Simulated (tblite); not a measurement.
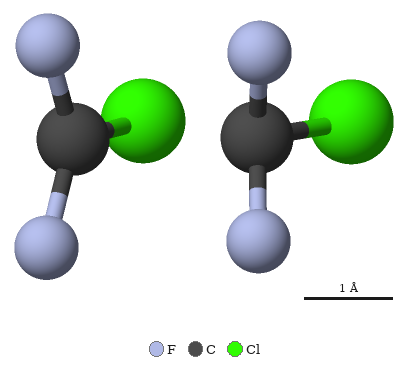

Two geometries of CClF₂ (multiplicity 2), drawn at one scale. One is the start of a relaxation, the other its converged end. A ball-and-stick model, seen from a free direction.

Theory: GFN2-xTB geometry optimisation, gas phase (tblite). 

### Which one is relaxed?

The right one is the relaxed one. The C atom moves most after the best rigid fit: 0.27 Å. By element the largest moves are C 0.27 Å, F 0.13 Å, Cl 0.08 Å. Among the contacts that change: C–Cl 1.720 → 1.699 Å, C–F 1.346 → 1.332 Å. Among the angles between lasting bonds that change: F–C–F 120.9° → 109.6°, F–C–Cl 119.5° → 115.8°. Over 23 geometry steps the energy falls by 7.07 kcal/mol.

Cost: the GFN2-xTB geometry optimisation behind this (4 atoms in its input) needed 0.05 s on one thread of Arm Neoverse V2, with a peak memory of 0.18 GiB. The host was shared with other jobs.
